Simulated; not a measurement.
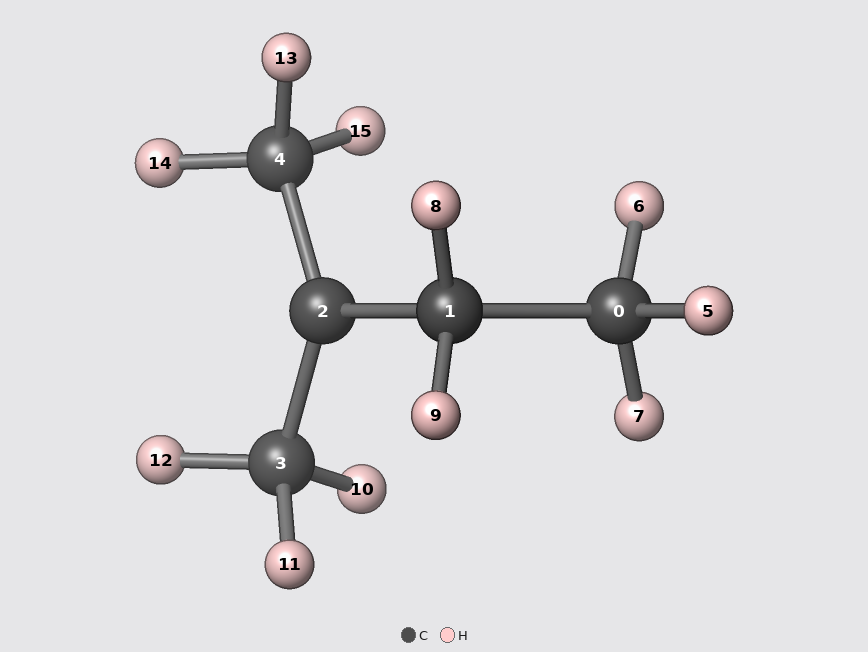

The picture shows the input geometry. Atoms are numbered from 0, in the order of the input.

Input file:

```yaml
crystal:
  periodic: [false, false, false]
  atoms:
    - {symbol: C, position_ang: [0.204925, 0.895608, -1.651388]}
    - {symbol: C, position_ang: [1.003226, 0.190546, -0.548143]}
    - {symbol: C, position_ang: [0.150553, -0.328981, 0.557858]}
    - {symbol: C, position_ang: [-0.587109, -1.603796, 0.363724]}
    - {symbol: C, position_ang: [-0.319372, 0.608385, 1.610207]}
    - {symbol: H, position_ang: [0.864747, 1.261698, -2.442127]}
    - {symbol: H, position_ang: [-0.345724, 1.750933, -1.252072]}
    - {symbol: H, position_ang: [-0.518981, 0.215800, -2.107517]}
    - {symbol: H, position_ang: [1.741217, 0.893899, -0.145433]}
    - {symbol: H, position_ang: [1.567364, -0.635016, -0.997512]}
    - {symbol: H, position_ang: [-1.547939, -1.452894, -0.156361]}
    - {symbol: H, position_ang: [-0.013719, -2.316058, -0.236157]}
    - {symbol: H, position_ang: [-0.829854, -2.077971, 1.319748]}
    - {symbol: H, position_ang: [0.434748, 1.364901, 1.844624]}
    - {symbol: H, position_ang: [-0.574600, 0.080770, 2.534420]}
    - {symbol: H, position_ang: [-1.229502, 1.152184, 1.306128]}
basis:
  gaussian: {orbitals: def2-SVP}
magnetization: {spin_polarized: true, initial_magnetization: 1}
hamiltonian: {xc: {name: revPBE}}
md: {timestep: 1 fs, n_steps: 20, ensemble: nvt_nose_hoover, temperature: 1500, initial_velocities: maxwell_boltzmann, seed: 508}
```

Command:

```sh
dft run in.yaml --threads 2 --pin off --events-out ev --progress --plain --max-ram 32768MiB --backend cpu
```

What the program printed (its end):

```
mean field -5356.46870211 eV, -196.8465940577 hartree, gradient 2.9e-5 eV, S^2 0.754350; 1 other end points of the search recorded, 0 dependent functions left out
the calculation of the forces begins
reference -5356.46874654 eV, -196.8465956905 hartree; 21, 20 occupied and 104, 105 virtual orbitals, 1428 factors
md step    20: t =    20.00 fs  T =   769.1 K  F+E_penalty+E_count = -5356.46870211 eV  E_kin = 1.391742 eV  conserved = -5355.10348919 eV  (33 SCF iters)
Total energy: -5356.46874654 eV, -196.8465956905 hartree
Atom 0 at     0.226026     0.989564    -1.639203 Å, force     3.815624    -3.116100    -1.959723 eV/Å
Atom 1 at     1.041408     0.048514    -0.534176 Å, force     2.524402     2.792330    -1.525348 eV/Å
Atom 2 at     0.039914    -0.307731     0.490213 Å, force    -0.300056     0.402402     1.470485 eV/Å
Atom 3 at    -0.559404    -1.675660     0.355570 Å, force    -3.204876     2.015785     2.077061 eV/Å
Atom 4 at    -0.372033     0.728681     1.648695 Å, force     2.216210    -2.763678     0.123247 eV/Å
Atom 5 at     0.947835     1.377524    -2.439800 Å, force    -0.210361    -0.279159     0.718601 eV/Å
Atom 6 at    -0.231948     1.847525    -1.288768 Å, force    -1.586772     1.988613     1.477332 eV/Å
Atom 7 at    -0.400637     0.321533    -2.248022 Å, force    -0.723878     0.012164     0.214613 eV/Å
Atom 8 at     1.982719     0.795578    -0.152356 Å, force    -2.221818    -1.685065    -0.489987 eV/Å
Atom 9 at     1.669540    -0.822138    -1.094494 Å, force    -1.699439     1.466128     1.107869 eV/Å
Atom 10 at    -1.738934    -1.700408     0.302308 Å, force     1.595334     0.122411     0.013858 eV/Å
Atom 11 at    -0.183143    -2.192054    -0.443015 Å, force     1.087996    -1.443931    -3.072440 eV/Å
Atom 12 at    -0.315427    -2.333317     1.170424 Å, force     0.185382    -0.651905     1.479973 eV/Å
Atom 13 at     0.289775     1.641534     1.552824 Å, force    -0.908805    -0.391880     0.206602 eV/Å
Atom 14 at    -0.110000     0.182432     2.674113 Å, force    -0.125061     0.974843    -1.431853 eV/Å
Atom 15 at    -1.452718     0.862576     1.767508 Å, force    -0.443882     0.557039    -0.410291 eV/Å
Dipole moment:    -0.029735    -0.028500     0.010238 e Å
```

Self-consistency was reached.

The calculation behind this (16 atoms in its input) took 63 s (wall time) on 2 threads of AMD EPYC 7R13. The host was shared, so the time is rough. The program was a development build.
